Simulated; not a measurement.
# Layer-resolved density of states of three layers of 2H-WS₂

The density of states of three layers of 2H-WS₂, projected onto the atoms of each layer (PBE-D3(BJ), 30 × 30 k-points in the plane). Symbols along the top name the layers, the dashed line is the valence edge. The brightest or darkest 1 % of values share one colour.

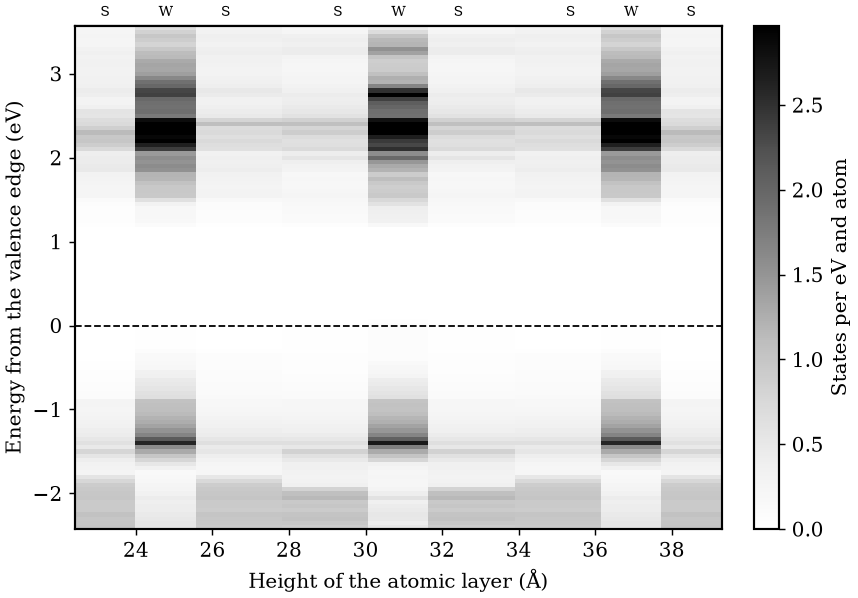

On this mesh of k-points the gap is 1.14 eV, and no layer has states in it. In the top 1 eV of the valence band the W layers at 24.8, 30.9 and 36.9 Å have the most states per atom (0.31 per eV), in the lowest 1 eV of the conduction band the W layers at 24.8, 30.9 and 36.9 Å (0.90). Spin–orbit coupling is left out.

Values given without a source come from calculations.

Cost of the run (SCF, bands and DOS, PBE-D3(BJ), WS2, 9 atoms, k-mesh 30×30×1, cutoff 420 eV): 2 min of wall time on 4 threads of Arm Neoverse V2, shared host.
